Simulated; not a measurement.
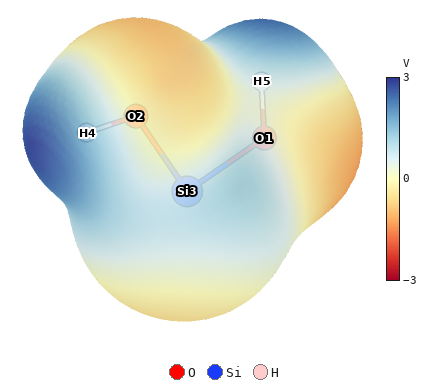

The picture shows: H2O2Si (SMILES O[Si]O). The molecular electrostatic potential painted on the density surface at 0.002 e/bohr³, seen at a tilt; red is negative and blue positive.

Geometry: PBE-D3(BJ)/def2-SVP.

Level of theory: isolated molecule in a Gaussian basis; Kohn-Sham density functional theory, functional PBE0.

```json
{"atom": "O", "x (Å)": "-0.9456", "y (Å)": "-0.7203", "z (Å)": "-0.8999"}
{"atom": "O", "x (Å)": "-0.2075", "y (Å)": "0.7417", "z (Å)": "1.0638"}
{"atom": "Si", "x (Å)": "-1.0963", "y (Å)": "-0.6794", "z (Å)": "0.7736"}
{"atom": "H", "x (Å)": "-0.1459", "y (Å)": "0.9908", "z (Å)": "2.0046"}
{"atom": "H", "x (Å)": "-0.4261", "y (Å)": "0.0211", "z (Å)": "-1.2748"}
```

### Where is the surface potential most negative and most positive?

The most negative region (about −1.4 V, or −32 kcal/mol for a unit charge) lies over O1, the most positive (about +2.8 V, or +65 kcal/mol for a unit charge) over H4. O1 is a likely acceptor of a hydrogen bond.

### How polar is the molecule by this calculation?

Its dipole moment is 1.78 D.

Cost: the run behind this (5 atoms in its input) needed 9.3 s on one thread of AMD EPYC (Zen 3). The command was `dft run input.yaml --threads 1 --pin off --max-ram 2610MiB --events-out events.jsonl --progress --plain --runs-dir runs`. The host was shared, and the program was a development build.
